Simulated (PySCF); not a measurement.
NMR shielding calculation of CH₃Al₂Cl₃F₂

- system: CH₃Al₂Cl₃F₂
- method: GIAO PBE0/pcSseg-1 NMR shielding, non-relativistic, gas phase (PySCF 2.14.0)

The geometry comes from this level: GFN2-xTB. It belongs to a series of runs on one base structure; here: H on Al replaced by CH2F. Figures and captions count atoms from 1; the log counts them from 0 in places.

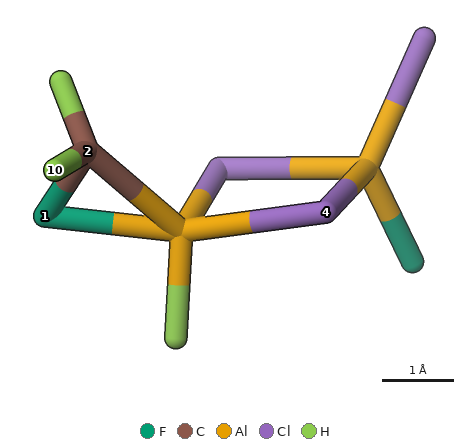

Fig. 1: The input geometry (stick view, seen at a tilt; atoms are numbered from 1 in the order of the input). Sticks mark near contacts.

Input file
```
{"job": {"kind": "nmr", "xc": "PBE0", "basis": "pcSseg-1"}, "charge": 0, "multiplicity": 1}
F      1.910224    -1.409713    -0.648789
C      1.984006    -0.676728     0.638531
Al     0.594217     0.050732    -0.587387
Cl    -0.403904     1.856727     0.186254
Al    -2.300807     0.759280     0.126688
F     -3.029551     1.198374    -1.287940
Cl    -3.215469     0.677153     1.923309
Cl    -1.235974    -1.108395    -0.373553
H      1.890640    -1.459603     1.394717
H      3.006218    -0.297058     0.659818
H      0.805824     0.411901    -2.057611
```

The first line tells a small driver script what to run in PySCF; the rest is the geometry in Å.

Run on 1 CPU thread, shared host.

Launched with:
```bash
OMP_NUM_THREADS=1 python <driver script> task.json out
```

The program's output
```
coarse grid: 13240 points
cycle   1  E = -2104.1681036891  dE =  8.807e-01  |g| = 7.485e-01  |ddm| = 3.203e+00
cycle   2  E = -2104.0496029318  dE =  1.185e-01  |g| = 1.188e+00  |ddm| = 1.398e+00
cycle   3  E = -2104.2675653829  dE = -2.180e-01  |g| = 9.110e-02  |ddm| = 8.293e-01
cycle   4  E = -2104.2690756741  dE = -1.510e-03  |g| = 3.402e-02  |ddm| = 1.134e-01
cycle   5  E = -2104.2692951439  dE = -2.195e-04  |g| = 5.654e-03  |ddm| = 3.290e-02
cycle   6  E = -2104.2693019899  dE = -6.846e-06  |g| = 1.716e-03  |ddm| = 7.115e-03
final grid: 109552 points
cycle   7  E = -2104.3238475102  dE = -4.547e-05  |g| = 7.229e-03  |ddm| = 1.695e-02
cycle   8  E = -2104.3238417379  dE =  5.772e-06  |g| = 8.755e-03  |ddm| = 1.097e-02
cycle   9  E = -2104.3238570827  dE = -1.534e-05  |g| = 1.560e-03  |ddm| = 5.971e-03
cycle  10  E = -2104.3238573897  dE = -3.071e-07  |g| = 3.832e-04  |ddm| = 1.081e-03
cycle  11  E = -2104.3238574155  dE = -2.579e-08  |g| = 5.072e-05  |ddm| = 3.173e-04
cycle  12  E = -2104.3238574160  dE = -4.493e-10  |g| = 1.905e-05  |ddm| = 5.510e-05
```

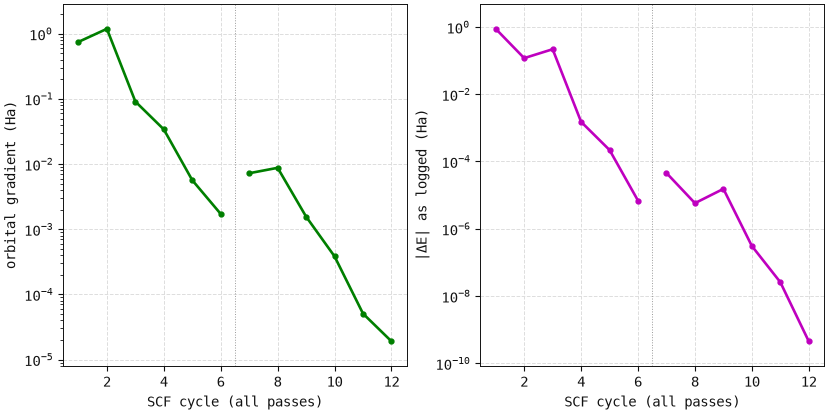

Fig. 2: Convergence of the self-consistent field: orbital gradient and size of the energy change against the SCF cycle. The dotted line marks the change from a coarse to the final integration grid. The first 6 cycles use a coarse grid, the final grid takes over at cycle 7, and the field converges after 12 cycles in all.

```
converged SCF energy = -2104.3238574160

GIAO shielding tensors (ppm)
atom      isotropic    diamagn.    paramagn.     s11        s22        s33       span
  0 F      478.033     476.392       1.641    373.517    467.411    593.171    219.654
  1 C       84.116     252.060    -167.943     14.254     49.223    188.872    174.618
  2 Al     488.875     793.645    -304.770    376.229    507.969    582.426    206.196
  3 Cl     852.477    1151.234    -298.757    788.124    879.275    890.032    101.908
  4 Al     478.234     794.349    -316.115    412.988    449.407    572.308    159.319
  5 F      325.464     464.777    -139.313    285.304    299.023    392.065    106.762
  6 Cl     962.729    1148.421    -185.692    905.156    914.507   1068.524    163.368
  7 Cl     894.526    1151.811    -257.285    807.987    901.326    974.264    166.277
  8 H       25.721      29.866      -4.145     21.376     25.197     30.589      9.213
  9 H       25.955      29.129      -3.174     22.031     25.123     30.712      8.681
 10 H       27.631      28.847      -1.215     23.224     25.723     33.947     10.723
```

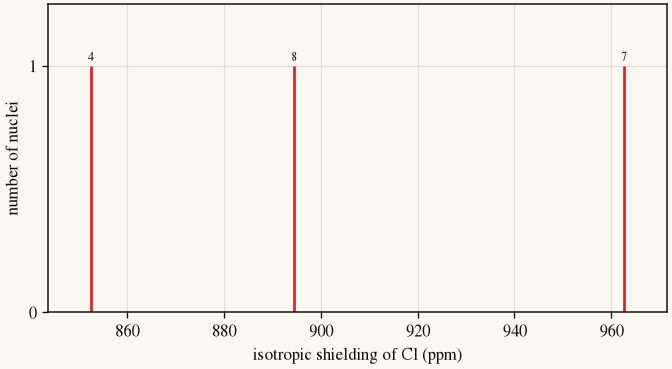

Fig. 3: Isotropic shieldings of the chlorine nuclei in this fixed geometry, labelled by atom number; shielding grows to the right, so chemical shift grows to the left. The least shielded is Cl4 (852.5 ppm), the most shielded Cl7 (962.7 ppm).

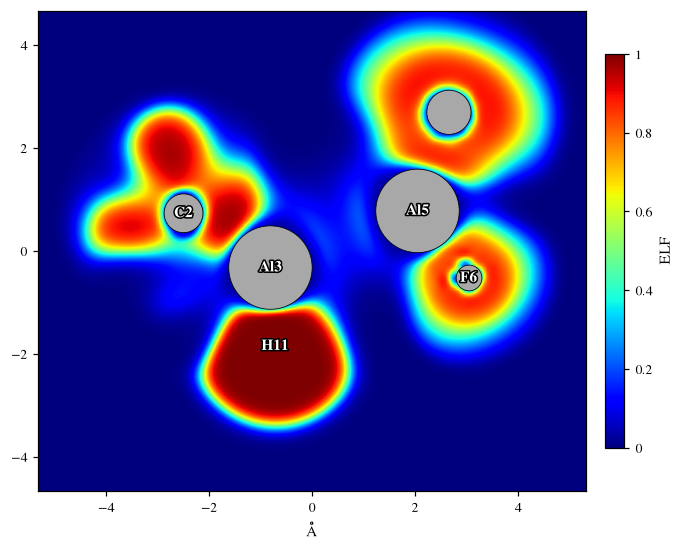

Fig. 4: ELF on the plane of atoms C2, Al3 and H11. Grey discs, where drawn, cover atomic cores. The section cuts through C, Al, F and H sites. Al–F (1.65 Å): the ELF peaks at about 0.85 in the valence shell of F, 0.5 Å from its nucleus, and is about 0.30 at the midpoint. C–Al (1.99 Å): the ELF peaks at about 0.90 in the valence shell of C, 0.7 Å from its nucleus, and is about 0.80 at the midpoint. Al–H (1.53 Å): the ELF climbs to about 1 towards the hydrogen, as it does in any bond to H.

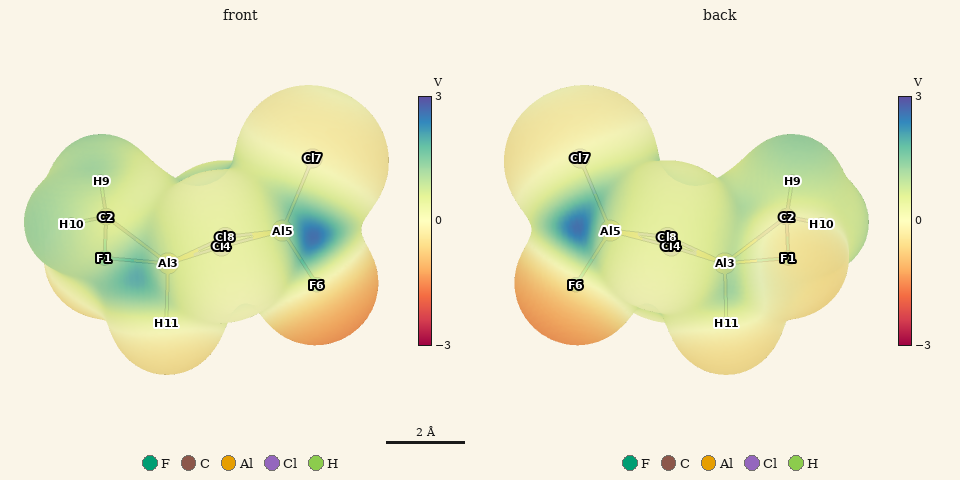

Fig. 5: The electrostatic potential painted on the density surface at 0.002 e/bohr³, seen face on and from behind; red is negative and blue positive. Its dipole moment is 3.11 D.

Key numbers

- outcome: converged
- total energy: −2104.323857 hartree
- HOMO: −8.45 eV
- LUMO: −0.10 eV
- dipole moment: 3.11 D
- isotropic shielding, F: 325.5 to 478.0 ppm
- isotropic shielding, C: 84.1 ppm
- isotropic shielding, Al: 478.2 to 488.9 ppm
- isotropic shielding, Cl: 852.5 to 962.7 ppm
- isotropic shielding, H: 25.7 to 27.6 ppm
- wall time: 66 s
- peak memory: 0.77 GiB

Hardware: one thread of Arm Neoverse N1. The machine was shared with other jobs.
